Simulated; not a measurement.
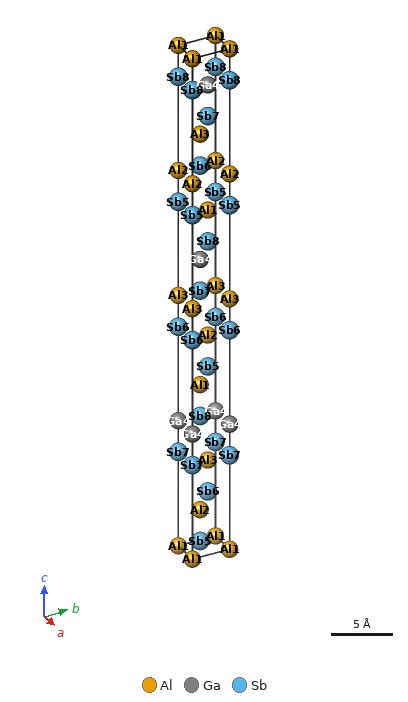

Fig. 1: The structure (spheres-only view of the cell 3 times as large as that of the calculation, set on its symmetry axes, seen slightly off an axis; atoms are numbered from 1 in the order of the input). An atom can appear more than once, as a periodic image.

# Single-point calculation of Al3GaSb4

System: Al3GaSb4 (8 atoms in the cell).
Method: DFT, r2SCAN, plane waves, PAW.

The structure was built on a prototype by a generator; it need not be a known phase. The geometry comes from this level: r2SCAN.

Input file
```yaml
crystal:
  lattice:
    - [2.1814623467, 1.2594678731, 14.2294870421]
    - [-2.1814623467, 1.2594678731, 14.2294870421]
    - [0.0, -2.5189357462, 14.2294870421]
  atoms:
    - { symbol: Al, position: [1.0001694691, 0.0001694691, 0.0001694691] }
    - { symbol: Al, position: [0.2499722918, 0.2499722918, 0.2499722918] }
    - { symbol: Al, position: [0.4996840749, 0.4996840749, 0.4996840749] }
    - { symbol: Ga, position: [0.7500583503, 0.7500583503, 0.7500583503] }
    - { symbol: Sb, position: [0.3126349944, 0.3126349944, 0.3126349944] }
    - { symbol: Sb, position: [0.562393438, 0.562393438, 0.562393438] }
    - { symbol: Sb, position: [0.8123021192, 0.8123021192, 0.8123021192] }
    - { symbol: Sb, position: [0.0627852623, 0.0627852623, 0.0627852623] }
kpoints:
  mp_grid: { grid: [6, 6, 6] }
hamiltonian:
  xc: r2scan
scf:
  occupations: { method: fixed }
dielectric: {}
```

Hardware: 4 threads of AMD EPYC (Zen 3), 32 GiB of memory available, shared host.

Run as:
```bash
dft run input.yaml --threads 4 --pin off --max-ram 6451MiB --backend cpu --events-out ev --progress --plain --runs-dir out
```

The program's output
```
Engine: dft, x86_64-unknown-linux-gnu
Pseudopotentials: kind: paw
Pseudopotential: Al, paw, valence charge 3, recommended cutoff 500 eV (meta_gga), Al.paw
Pseudopotential: Ga, paw, valence charge 13, recommended cutoff 500 eV (meta_gga), Ga.paw
Pseudopotential: Sb, paw, valence charge 15, recommended cutoff 500 eV (meta_gga), Sb.paw
Functional definition: r2SCAN
  parameter k0 = 0.174
  parameter k1 = 0.065
  parameter a1 = 4.9479
  exchange = r2scan_x(k0 = k0, k1 = k1, a1 = a1)
  correlation = r2scan_c
Error: memory limit exceeded: the `dfpt response` phase of `zone-centre response` needs 8.11 GiB against the run's memory maximum of 6.30 GiB; largest carriers: ion tables 3.18 GiB, response scratch 2.12 GiB, field vectors 0.74 GiB, unmodelled-tail allowance 0.36 GiB, scf state 0.32 GiB; this run sums exchange and correlation at basis.xc_grid: 4, the cube of that many points for each of the dense grid. On files that bring a core charge, response scratch and ion tables hold fields on all of them; on others response scratch grows little with them; f_xc linearisation point stands on all of them where there is room: a lower basis.xc_grid, in every deck of a series, takes less, down to 1, the dense grid itself (not on a resume, whose deck is fixed; beside a core charge retained responses take more at 1), and moves the response's figures (dielectric, § Limitations, phonons.method, § Limitations, and basis.xc_grid in the input reference give some figures); where the plan of --dry-run lists this phase it prices a typed number (where the key is left out runs that use forces, runs that use the stress, dielectric runs by a finite field, finite-displacement phonons, runs of phonons.displacement_patterns under a GGA or a meta-GGA, phonons by method: dfpt, dielectric runs by the response, runs on support functions, runs on PAW files under a meta-GGA or a hybrid on one, runs at kind: all_electron or under a hybrid on a GGA, runs under a text's formulas of a gradient, and runs on PAW files that evaluate rPW86 or Becke's exchange or LYP's correlation can take a finer level, which can go by the root key accuracy; a number is taken as typed); wavefunction blocks cannot be spilled: a `dielectric` calculation is not among those that spill (`scf`, `evaluate`, and `md` and `relax` at a fixed cell)
with nothing else changed it takes a maximum of at least 8.11 GiB, with nothing to spare, and 8.92 GiB leaves up to a tenth: --max-ram 8.92GiB where that set the maximum, else more of the term that did, and with no share typed, where 8.92 GiB is over 0.88 of the host's memory or its container's limit, a share of 0.88 or more that holds the maximum too (--max-ram-frac F), where one does; The budget is ten elevenths of this run's memory maximum, which was set by `override`, `--max-ram`. Only more of that lifts it, as far as the next of its terms, where there is one: `probe`, the memory found free on the host or within its container's limit (plus what this process already holds); `hard-limit-fraction`, `--max-ram-frac`'s share of the host's memory or its container's limit, at most the whole. Or run on fewer --threads (every phase holds memory for each worker), or reduce the deck (k-points, bands, cutoff, basis.xc_grid; a resume cannot: its deck is fixed); --dry-run prints the memory plan (there is none under scf.eigensolver.kind: dense, nor of a phonons: deck that is refused for the q-mesh of its integrals; under relax.cell it leaves out what runs after the relaxation; the manual's page Python interface lists what else it leaves out, under The engine at run.memory_plan())
```

What the run reported

- outcome: refused by the program
- space group (tolerance 0.01 Å): R3m (160)

Diagnosis

The program refused the input: “memory limit exceeded: the `dfpt response` phase of `zone-centre response` needs 8.11 GiB against the run's memory maximum of 6.30 GiB; largest carriers: ion tables 3.18 GiB, response scratch 2.12 GiB, field vectors 0.74 GiB, unmodelled-tail allowance 0.36 GiB, scf state 0.32 GiB; this run sums exchange and correlation at basis.xc_grid: 4, the cube of that many points for each of the dense grid …”

Time and hardware: the run behind this (8 atoms in its input) lasted 3 s of wall time on 4 threads of AMD EPYC 7R43 (Zen 3). The machine was shared, so the time is rough. The program was a development build.
